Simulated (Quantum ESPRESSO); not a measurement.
# Electron bands of BP

A single layer of BP with a hexagonal cell, flat; a = 3.213 Å in the plane. The plot shows bands taken from a PBE calculation by Quantum ESPRESSO (a plane-wave cutoff of 925 eV). Dots are the computed points. Zero is the top of the valence band.

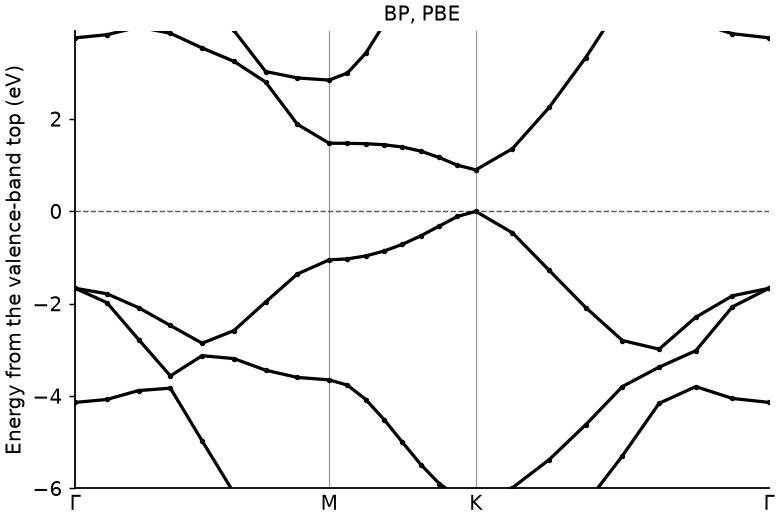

Both band edges lie at K on this path. The smallest gap on the path, 0.90 eV, is a vertical one to within 0.01 eV. Gaps from PBE tend to fall short of measured ones, often by a third or more.

| point | highest filled (eV) | lowest empty (eV) | difference (eV) |
| --- | --- | --- | --- |
| Γ | −1.67 | 3.76 | 5.42 |
| M | −1.05 | 1.48 | 2.53 |
| K | 0.00 | 0.90 | 0.90 |

Measured cost of this study's runs, whether or not they are used above (Quantum ESPRESSO's pw.x, PBE, BP, 2 atoms, cutoff 68 Ry), all on 4 MPI ranks of Arm Neoverse V1, shared host:

| run | k-mesh | wall time |
| --- | --- | --- |
| SCF | 12×12×1 | 6.8 s |
| bands at fixed density | – | 4.4 s |

Each time is that of one step. Some steps read the files of earlier runs, which need not all be listed here.

[This study's Quantum ESPRESSO runs used version 7.5.]
